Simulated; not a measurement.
## Electronic structure of C₂H₂₈Sn₁₃ in real space

```yaml
atoms:
  - { symbol: Sn, position_ang: [-5.3282, 2.2068, 0.3568] }
  - { symbol: Sn, position_ang: [1.3192, -4.4186, 0.3443] }
  - { symbol: Sn, position_ang: [-1.9518, -1.0937, 0.5094] }
  - { symbol: Sn, position_ang: [1.3349, 2.2068, 0.5775] }
  - { symbol: Sn, position_ang: [-1.9910, 5.5274, 0.3742] }
  - { symbol: Sn, position_ang: [4.6771, -1.1640, 0.4401] }
  - { symbol: Sn, position_ang: [-3.7206, 0.4052, -1.0867] }
  - { symbol: Sn, position_ang: [-3.8849, 4.0857, 1.8701] }
  - { symbol: Sn, position_ang: [-0.4435, -2.8043, -1.1414] }
  - { symbol: Sn, position_ang: [3.1360, -2.9801, 1.9359] }
  - { symbol: Sn, position_ang: [-0.1710, 3.9311, -1.0598] }
  - { symbol: Sn, position_ang: [3.1368, 0.7128, -0.9857] }
  - { symbol: Sn, position_ang: [-0.3571, 0.5721, 2.1205] }
  - { symbol: C, position_ang: [5.9337, -2.2879, -0.9537] }
  - { symbol: C, position_ang: [-1.8044, -4.0256, -2.3419] }
  - { symbol: H, position_ang: [-6.3717, 3.0588, -0.7409] }
  - { symbol: H, position_ang: [-6.3564, 1.2978, 1.4218] }
  - { symbol: H, position_ang: [2.2227, -5.4368, -0.7399] }
  - { symbol: H, position_ang: [0.3866, -5.4860, 1.3506] }
  - { symbol: H, position_ang: [-2.9302, -2.0721, 1.5699] }
  - { symbol: H, position_ang: [2.2607, 3.1962, 1.6726] }
  - { symbol: H, position_ang: [-2.8356, 6.5716, -0.7287] }
  - { symbol: H, position_ang: [-1.0940, 6.5557, 1.4493] }
  - { symbol: H, position_ang: [6.5695, -2.9932, -0.3848] }
  - { symbol: H, position_ang: [5.2936, -2.8533, -1.6571] }
  - { symbol: H, position_ang: [6.5756, -1.5871, -1.5209] }
  - { symbol: H, position_ang: [5.7208, -0.2858, 1.5232] }
  - { symbol: H, position_ang: [-4.7482, -0.6899, -1.9660] }
  - { symbol: H, position_ang: [-2.8059, 1.2832, -2.2720] }
  - { symbol: H, position_ang: [-5.0052, 5.2089, 2.5812] }
  - { symbol: H, position_ang: [-3.0825, 3.2704, 3.1733] }
  - { symbol: H, position_ang: [-2.4761, -3.3603, -2.9178] }
  - { symbol: H, position_ang: [-1.2169, -4.6526, -3.0394] }
  - { symbol: H, position_ang: [-2.4068, -4.6740, -1.6784] }
  - { symbol: H, position_ang: [0.4869, -1.8108, -2.2254] }
  - { symbol: H, position_ang: [2.2641, -2.1576, 3.1891] }
  - { symbol: H, position_ang: [4.2027, -4.1102, 2.7185] }
  - { symbol: H, position_ang: [-1.0388, 2.9820, -2.2247] }
  - { symbol: H, position_ang: [0.9056, 4.9646, -1.9514] }
  - { symbol: H, position_ang: [2.2316, -0.0970, -2.2265] }
  - { symbol: H, position_ang: [4.1991, 1.8263, -1.7985] }
  - { symbol: H, position_ang: [-1.3780, 1.5745, 3.1064] }
  - { symbol: H, position_ang: [0.5980, -0.4069, 3.1909] }
```

Geometry: PBE-D4/def2-SVP; core potentials replace the inner electrons of Sn.

Method: RKS PBE0-D4/def2-SVP.

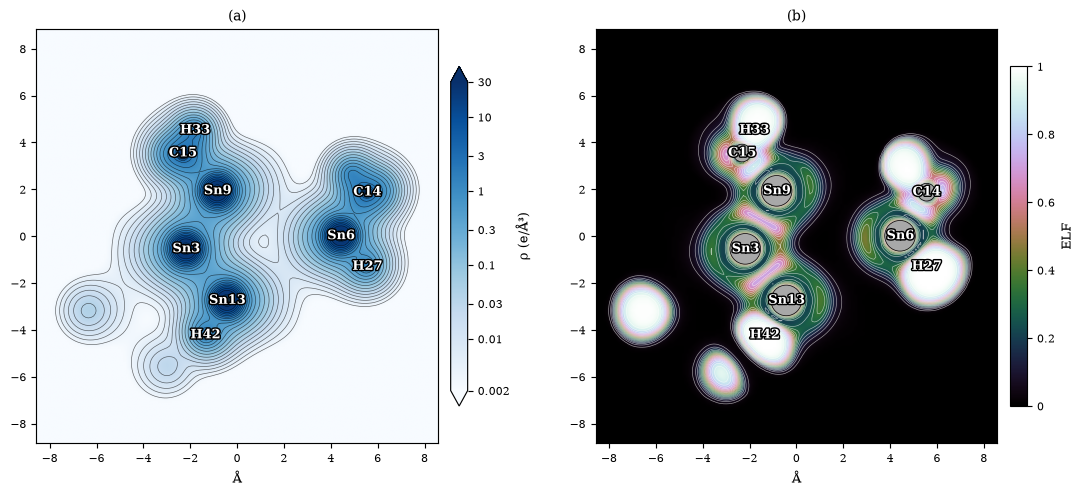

Figure 1. (a) electron density; (b) ELF on the plane of atoms Sn3, Sn13 and H42. Grey discs cover the atomic cores in the ELF map.

Interpret the plot.

Answer. Atoms in the plane: Sn, C and H.
C–Sn (2.19 Å): ρ is about 0.64 e/Å³ halfway; the ELF peaks at about 0.90 in the valence shell of C, 0.7 Å from its nucleus, and drops to about 0.20 between the two atoms.
Sn–Sn (2.82 Å): ρ is about 0.38 e/Å³ halfway; the ELF peaks at about 0.75 between the atoms.
C–H (1.11 Å): ρ at the midpoint is about 1.8 e/Å³; the ELF climbs to about 1 towards the hydrogen, as it does in any bond to H (an ordinary covalent bond to hydrogen).
Sn–H (1.74 Å): ρ at the midpoint is about 1 e/Å³; the ELF climbs to about 1 towards the hydrogen.

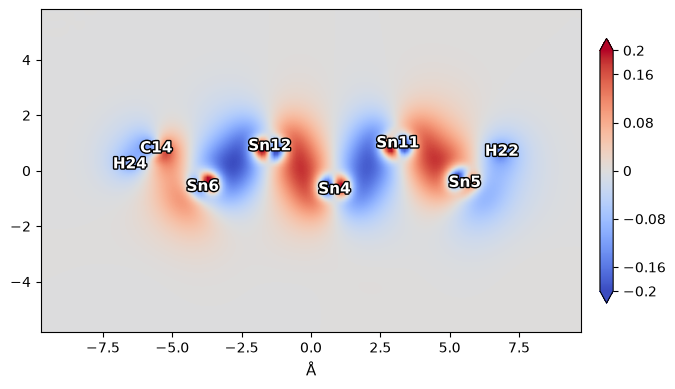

Figure 2. The HOMO−1 on the plane of atoms Sn4, Sn11 and Sn5 (values in Å⁻³ᐟ²; the overall sign is arbitrary).

Where does this orbital lie, and at what energy?

Answer. By Hirshfeld shares it lies mainly on Sn12 (about 15 %), Sn4 (about 15 %), Sn11 (about 15 %), Sn6 (about 10 %) and Sn5 (about 10 %). Its energy is −6.72 eV.

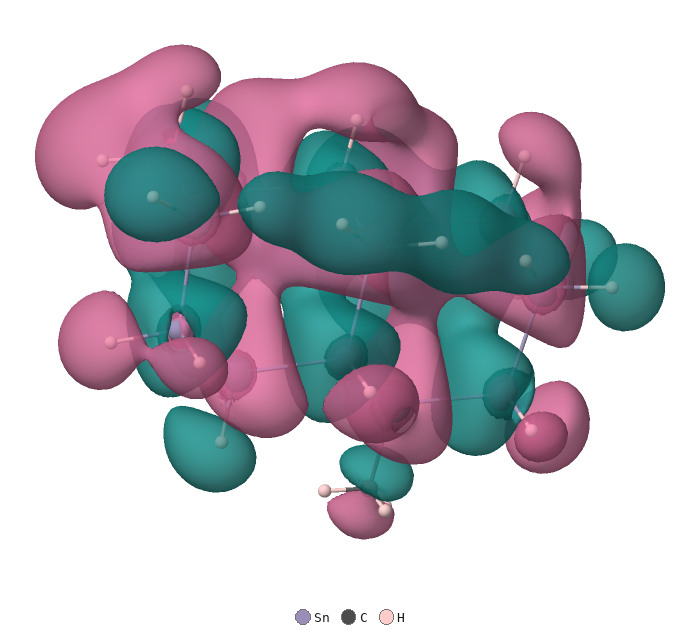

Figure 3. One frontier orbital at ±0.02 Å⁻³ᐟ² (teal and pink are the two phases), seen at a tilt.

Which orbital is it: HOMO or LUMO?

Answer. The LUMO, at −1.77 eV. By Hirshfeld shares it lies mainly on Sn4 (about 10 %), Sn11 (about 10 %), Sn12 (about 10 %), Sn5 (about 10 %) and Sn6 (about 5 %).

Cost: the PBE0-D4/def2-SVP single point behind this (43 atoms in its input) took 6.5 s of wall time on one NVIDIA H100 GPU, with 2 threads of AMD EPYC 7R13. The command was `dft run in.yaml --threads 2 --pin off --events-out ev --progress --plain --max-ram 22528MiB --backend cuda --devices 0, --max-vram 18GiB`. The host and GPU were shared, and the program was a development build.
